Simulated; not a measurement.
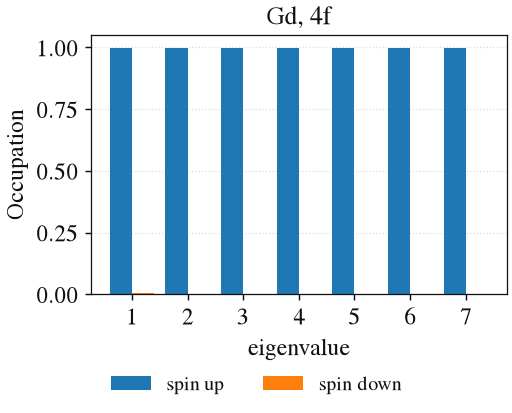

Eigenvalues of the local occupation matrix of the f shell (Löwdin-orthogonalised atomic projectors).

System: GdSi, space group Cmcm (No. 63), 4 atoms in the cell, CrB type.

```
Gd Si
1.0
     2.05327   -5.42584    0.00000
     2.05327    5.42584    0.00000
     0.00000    0.00000    4.04642
Gd Si
2 2
Direct
  0.85475 0.14525 0.25000
  0.14525 0.85475 0.75000
  0.56400 0.43600 0.25000
  0.43600 0.56400 0.75000
```

Method: DFT PBE+U, scalar-relativistic, plane waves, PAW, Ueff = 6 eV on Gd f, spin-polarised, 4×4×4 k mesh, 420 eV cutoff.

How many states of the shell are filled, counting eigenvalues over 0.6?

Answer. Counting eigenvalues over 0.6 as filled, Gd has 7 filled f states (f⁷), 7 up and 0 down; the eigenvalues sum to 7.0.

The structure was built from a prototype or by substitution, so it need not be a known phase. The atoms aren't at rest in this cell (largest force 0.4 eV/Å), so the relaxed material can differ. The k mesh is coarse for this system. Spin-orbit coupling is left out, which matters for Gd. Open shells can settle in several states, and this one need not be the lowest.

Run time: the PBE+U single point behind this (4 atoms in its input) took 8.4 s on 2 threads of Arm Neoverse V2, with a peak memory of 0.5 GiB. Command: `dft run input.yaml --threads 2 --pin off --max-ram 2662MiB --backend cpu --events-out ev --progress --plain --runs-dir out`. The host was shared, so the time is rough. The program was a development build.
